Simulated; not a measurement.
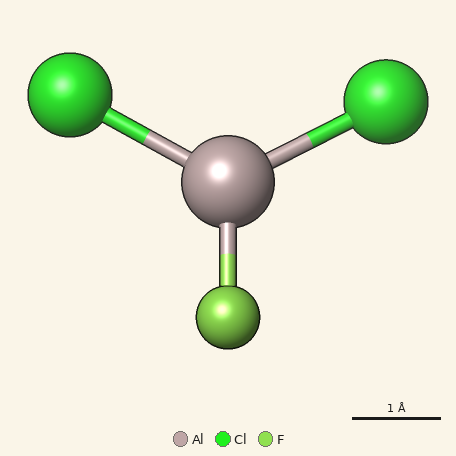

A ball-and-stick model of a molecule.

The geometry was computed by an optimisation with PBE0-D4/def2-TZVP.

Question: What is the molecular formula?

Answer: AlCl₂F, 4 atoms: 1 aluminium, 2 chlorine and 1 fluorine.

Question: Give the symmetry (Schoenflies symbol).

Answer: C2v.

Question: How many bonds of each kind are drawn?

Answer: 2 Al–Cl, 1 Al–F. Sticks follow a distance rule.

Question: How many sets of symmetry-equivalent atoms are there?

Answer: 3: 1 Al, 2 Cl, 1 F.

The parts below concern this one geometry. Atoms keep their numbers from picture to picture.

### Shape

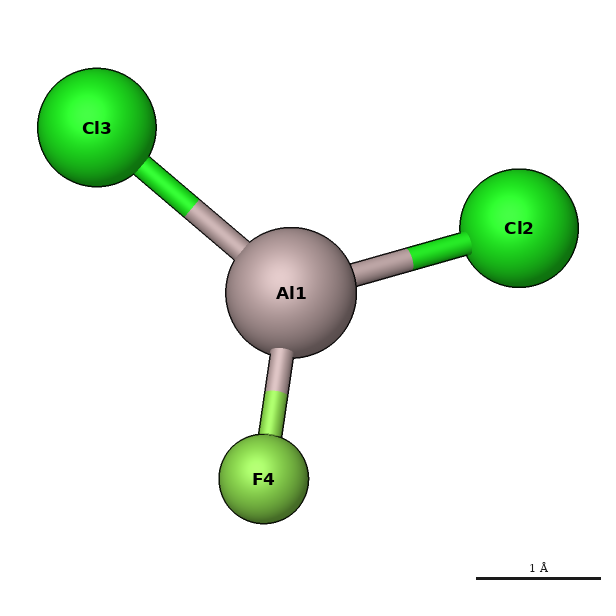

Atoms carry their numbers in the input.

Question: Describe the coordination of atom 1.

Answer: Al1 has 3 neighbours (Cl2 at 2.06, Cl3 at 2.06, F4 at 1.63 Å); the arrangement is trigonal planar.

### Electronic properties

Properties computed with RKS PBE0-D4/def2-TZVPP.

Question: What is the HOMO energy (Kohn–Sham orbital)?

Answer: −9.63 eV.

Question: Estimate the HOMO–LUMO gap.

Answer: 8.32 eV.

### Charges

The questions are on Mulliken charges. Method: RKS PBE0-D4/def2-TZVP.

List the Mulliken charges.

```csv
atom,value (e)
Al1,0.72
Cl2,−0.20
Cl3,−0.20
F4,−0.31
```

### Thermal motion

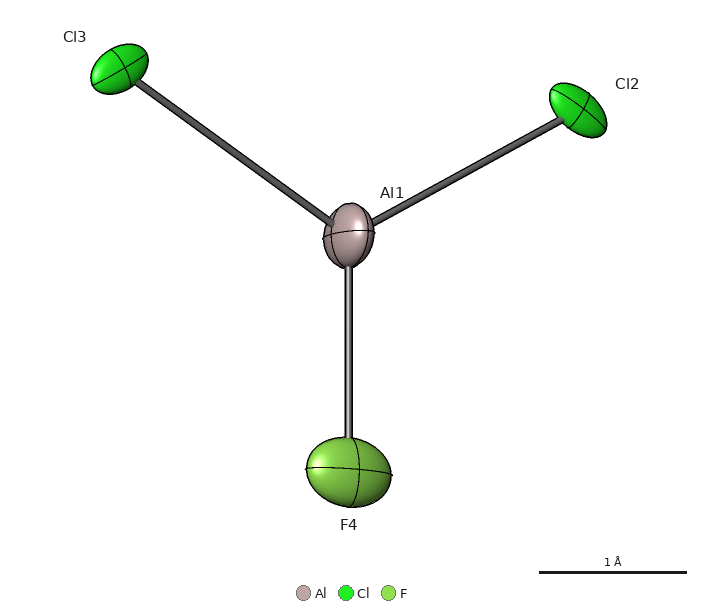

Displacement ellipsoids at the 50 % level, enlarged 2 times, from the internal vibrations of the free molecule (harmonic, no overall translation or rotation; no half-axis is drawn under 0.075 Å). Vibrations computed with RKS PBE0-D4/def2-TZVP. Temperature: 600 K.

Question: Which atom has the largest mean-square displacement?

Answer: F4, with U_eq = 0.0065 Å².

Give the displacement parameters, one line for each set of equivalent atoms.

```
    atom  U_eq (Å²)   rms amplitudes (Å)
     Al1     0.0048  0.044, 0.072, 0.085
Cl2, Cl3     0.0030  0.020, 0.048, 0.080
      F4     0.0065  0.046, 0.077, 0.107
```

Mulliken values depend strongly on the basis set and can even reverse the polarity of a bond.

Wall times with 4 atoms in the input: PBE0-D4/def2-TZVPP, 2.1 s; PBE0-D4/def2-TZVP relaxation, 16 s; PBE0-D4/def2-TZVP vibrational analysis, 19 s. They ran on 8 threads of Intel Xeon at 2.5 GHz. Launch command: `dft run in.yaml --threads 8 --pin off --events-out ev --progress --plain --max-ram 19148MiB`. The times give a sense of scale, and aren't a controlled comparison. The hosts were shared, and the program was a development build.
